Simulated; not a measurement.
# CH$_{4}$GaO···CH$_{4}$ (doublet): what the fields show

Input

```
crystal:
  periodic: [false, false, false]
  atoms:
    - { symbol: Ga, position_ang: [0.0, 0.0, 0.0] }
    - { symbol: H, position_ang: [0.0, 0.0, 1.82] }
    - { symbol: C, position_ang: [1.7147, 0.0, -0.99] }
    - { symbol: H, position_ang: [2.0443, -1.0462, -1.1602] }
    - { symbol: H, position_ang: [1.5782, 0.508, -1.9674] }
    - { symbol: H, position_ang: [2.4842, 0.5381, -0.3982] }
    - { symbol: O, position_ang: [-1.5501, 0.0, -0.895] }
    - { symbol: H, position_ang: [-2.0598, -0.8467, -0.6865] }
    - { symbol: C, position_ang: [0.0, 0.0, 3.23] }
    - { symbol: H, position_ang: [-0.5653, -0.8805, 3.6005] }
    - { symbol: H, position_ang: [1.0452, -0.0494, 3.6005] }
    - { symbol: H, position_ang: [-0.4798, 0.9298, 3.6005] }
magnetization:
  spin_polarized: true
  initial_magnetization: 1
basis:
  gaussian: { orbitals: def2-SVP }
hamiltonian:
  xc: pbe
relax:
  f_tol: 0.15
  max_steps: 25
  restrain:
    - { distance: [1, 8], at: 1.11, k: 30.0 }
    - { distance: [0, 1], at: 2.77, k: 30.0 }
output:
  orbitals: {}
```

Launched as:

```sh
dft run input.yaml --threads 4 --pin off --max-ram 5120MiB --backend cpu --events-out ev --progress --plain --runs-dir out
```

The fields are those of the run's last geometry, not of the input's.

Theory: UKS PBE/def2-SVP.

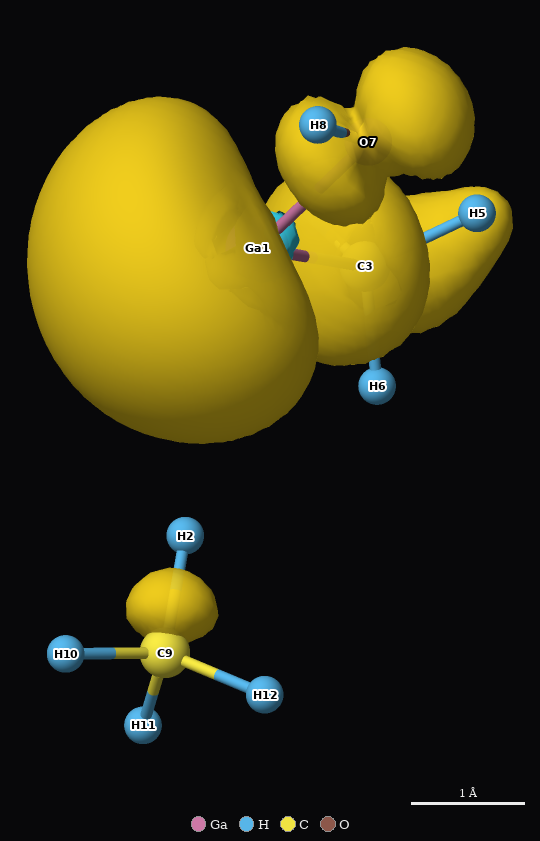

Figure 1. Isosurfaces of the spin density at +0.015 (yellow) and −0.015 e/Å³ (cyan), seen at an oblique angle.

Which atoms carry the spin?

Answer. The unpaired spin (1 electron) lies mostly on Ga1 (about 0.6), C3 (about 0.2) and O7 (about 0.1), in electrons by Hirshfeld's partition.

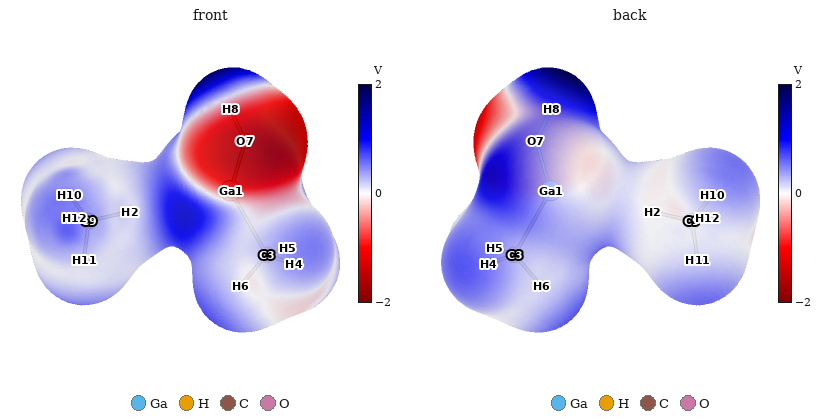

Figure 2. The electrostatic potential painted on the density surface at 0.002 e/bohr³, seen from the front and from behind; the colour scale runs from red (negative) to blue (positive).

Which sites attract a positive test charge, and which a negative one?

Answer. A positive charge is drawn to the negative regions and a negative charge to the positive ones. The most negative region (about −1.6 V, or −37 kcal/mol for a unit charge) lies over O7, the most positive (about +1.9 V, or +44 kcal/mol for a unit charge) over H8. O7 is a likely acceptor of a hydrogen bond.

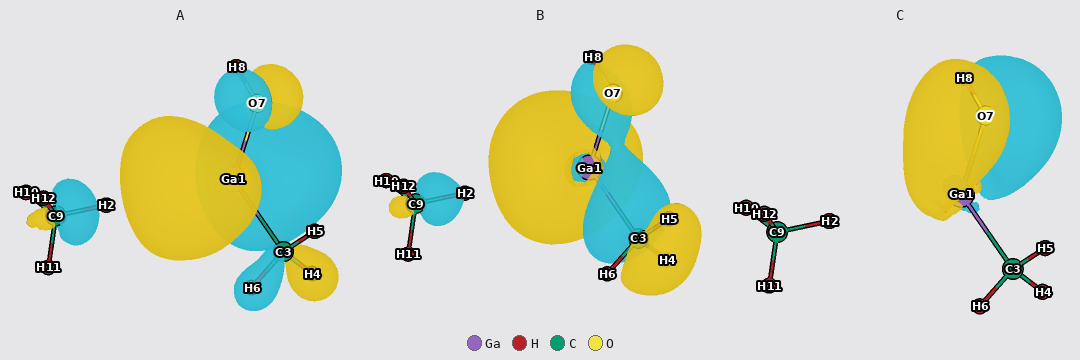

Figure 3. Three frontier orbitals at ±0.08 Å⁻³ᐟ² (yellow and cyan are the two phases), in no order.

Which picture is the HOMO−1, the HOMO and the LUMO? All are α orbitals.

Answer. C is the HOMO−1 (α) (−6.78 eV). It lies mainly on O7 (about 80 %) and Ga1 (about 10 %); largely a lone pair of O7. B is the HOMO (α) (−4.36 eV). By Hirshfeld shares it lies mainly on Ga1 (about 60 %), C3 (about 15 %) and O7 (about 15 %). A is the LUMO (α) (−1.55 eV). By Hirshfeld shares it lies mainly on Ga1 (about 70 %) and O7 (about 10 %).

What is the gap between the highest occupied and lowest empty α orbitals?

Answer. 2.81 eV between the orbital energies.

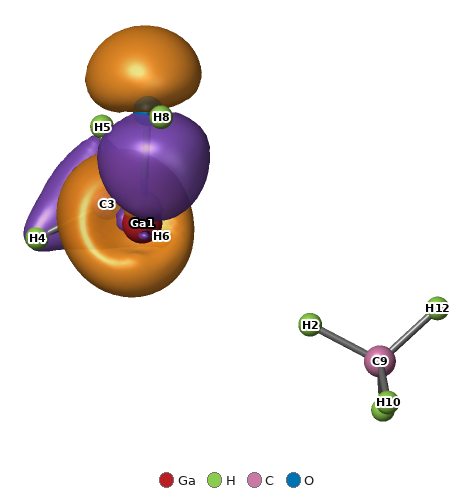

Figure 4. The HOMO−1 (β) at ±0.15 Å⁻³ᐟ² (orange and purple are the two phases), seen at an oblique angle.

What is the character of this orbital?

Answer. Its weight (Hirshfeld) is mainly on O7 (about 45 %), C3 (about 25 %) and Ga1 (about 20 %). Its energy is −6.97 eV.

Time and hardware: the PBE/def2-SVP relaxation behind this (12 atoms in its input) took 19 s of wall time on 4 threads of Arm Neoverse V2, with a peak memory of 0.19 GiB. The host was shared with other jobs. The program was a development build.
